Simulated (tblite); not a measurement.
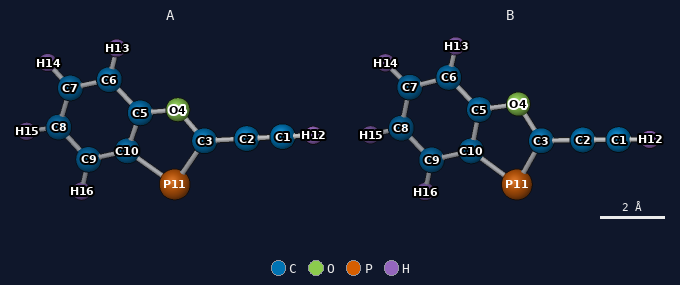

Two geometries of C9H5OP, drawn at one scale. One is the start of a relaxation, the other its converged end. Style: ball-and-stick. Shown at a tilt.

The calculation used tblite, GFN2-xTB geometry optimisation, gas phase. 

Question: Which one is relaxed?

Answer: Structure B is the relaxed one. The largest move after the best rigid fit is that of H12, 0.21 Å. Largest moves by element: H 0.21 Å, O 0.19 Å, C 0.17 Å, P 0.08 Å. Near-neighbour distances that change, for instance: C3–P11 1.828 → 1.725 Å, C3–O4 1.282 → 1.355 Å, O4–C5 1.271 → 1.342 Å, C5–C10 1.360 → 1.408 Å. Bond angles that change, for instance: O4–C3–P11 102.6° → 117.0°, C3–O4–C5 123.7° → 110.9°, C5–C10–P11 101.9° → 110.4°. After 37 geometry steps the energy has fallen by 1.111 eV.

The GFN2-xTB geometry optimisation behind this (16 atoms in its input) took 1.2 s (wall time) on one thread of Intel Xeon at 2.5 GHz, with a peak memory of 0.18 GiB. The host was shared, so the time is rough.
